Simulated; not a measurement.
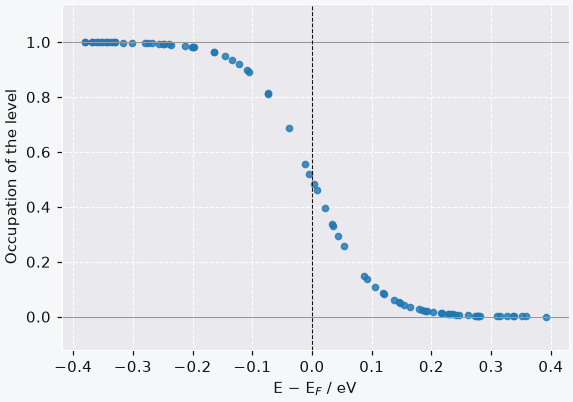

Occupations of the one-electron levels of the k mesh against their energy, from a run on P, space group P6_3/mmc (No. 194), 2 atoms in the cell, with the program.

Q: Name the smearing function and its width.

A: Fermi-Dirac smearing with a width of 0.05 eV. The occupations stay between 0 and 1 and have long exponential tails; the slope at the Fermi level is 1/(4 × width).

The run behind this (2 atoms in its input) needed 93 s of wall time on one thread of Arm Neoverse V1. The host was shared with other jobs. The program was a development build.
